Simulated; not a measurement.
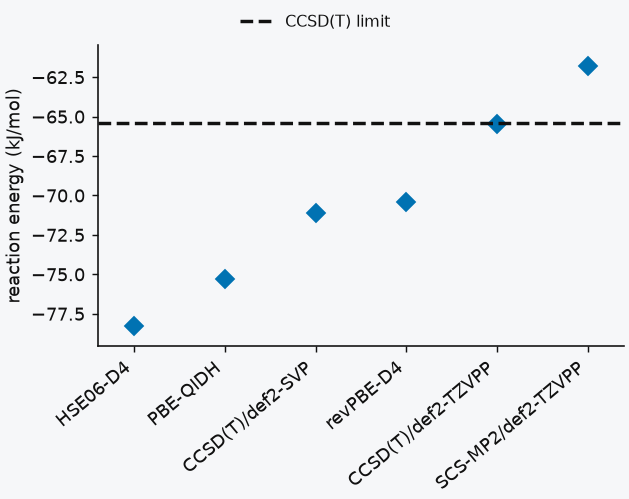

Electronic reaction energy of CH₈InNSi₂ ([InH2][CH2]N1[SiH2][SiH2]1) + Si₂H₆ ([SiH3][SiH3]) → InSi₂H₇ ([SiH3][SiH2][InH2]) + CH₇NSi₂ (CN1[SiH2][SiH2]1) (SMILES in brackets) at several levels (functionals in def2-TZVPP unless a basis is named), isolated molecules at PBE0-D4 triple-zeta geometries, minima by their frequencies, no zero-point or thermal terms. The line is frozen-core CCSD(T) at the basis limit (MP2 extrapolated from triple and quadruple zeta, plus CCSD(T) less MP2 in a smaller set). PBE-QIDH holds a correlation term that converges slowly with the basis, so part of the distance to the limit is basis error. No dispersion term is added to PBE-QIDH. The distance of CCSD(T)/def2-SVP, CCSD(T)/def2-TZVPP and SCS-MP2/def2-TZVPP to the limit includes basis error. Core potentials past Kr.

Q: What range do the values span, the line included?

A: From −78.3 kJ/mol (HSE06-D4) to −61.8 kJ/mol (SCS-MP2/def2-TZVPP).

Q: Give the values.

A:
| level | kJ/mol | less CCSD(T) limit |
| --- | --- | --- |
| HSE06-D4 | −78.3 | −12.9 |
| PBE-QIDH | −75.3 | −9.9 |
| CCSD(T)/def2-SVP | −71.1 | −5.7 |
| revPBE-D4 | −70.4 | −5.0 |
| CCSD(T)/def2-TZVPP | −65.5 | −0.1 |
| SCS-MP2/def2-TZVPP | −61.8 | 3.6 |
| CCSD(T) limit | −65.4 | 0.0 |

Known limits of this run: outer-core shells are correlated without core-valence functions, which makes the correlated values less sure; spin-orbit coupling is left out, and with In it can shift these values; one conformer of each flexible molecule.
